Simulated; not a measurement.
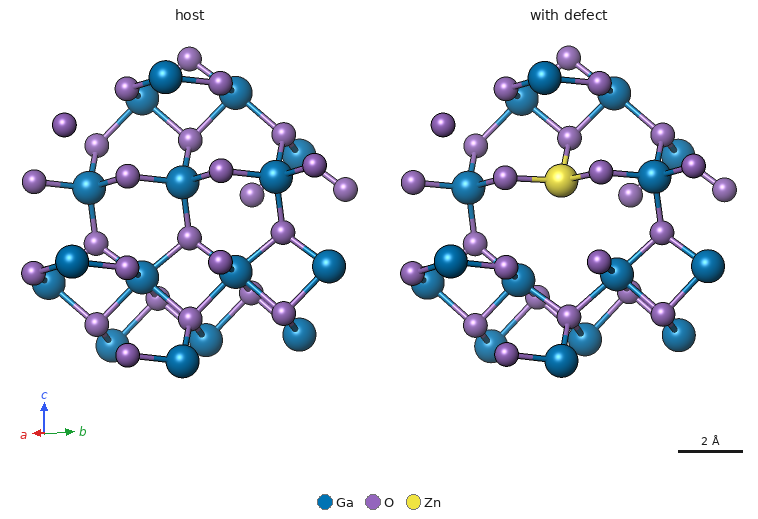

Left: perfect Ga2O3. Right: the same region with a pair of point defects, after relaxing the atoms in a supercell of 120 sites. Style: ball-and-stick. Shown: the atoms within 5.4 Å of one point, in a slice 5.0 Å thick across the line of sight, along [110].

The calculation used DFT, PBEsol, PAW, plane waves. (plane-wave cutoff 420 eV; k-point mesh 1 × 1 × 1; mesh shifted by (0.25, 0.25, 0.25); collinear spin) Fermi-Dirac smearing of 0.01 eV. The axes drawn are those of the host's conventional cell.

### What kind of defect was made?

A gallium atom is replaced by zinc and an oxygen atom is taken out (a vacancy), the two sites 1.8 Å apart.

The charge state of the cell is 0.

### How does the lattice respond?

In the host the Ga atom has 4 O at 1.83 to 1.88 Å; the Zn atom ends with 3 O at 1.88 to 1.93 Å. Around the empty O site the host had 3 Ga at 1.83 to 1.95 Å; after relaxation the nearest atoms are 1 Zn at 1.89 Å, 2 Ga at 2.07 Å. Of the host's atoms, a gallium atom moves furthest from its site, by 0.13 Å. The Zn atom itself moves 0.06 Å from where it was put. The cell's net moment is 1.00 μB.

Time and hardware: the PBEsol relaxation behind this (119 atoms in its input) needed 8.3 s of wall time on one NVIDIA GB200 GPU, with 8 threads of Arm Neoverse V2. The command was `dft run in.yaml --threads 8 --pin off --max-ram 118750MiB --runs-dir r --events-out ev --progress --plain --backend cuda --devices 0, --max-vram 170GiB`. The machine was shared, and the program was a development build.
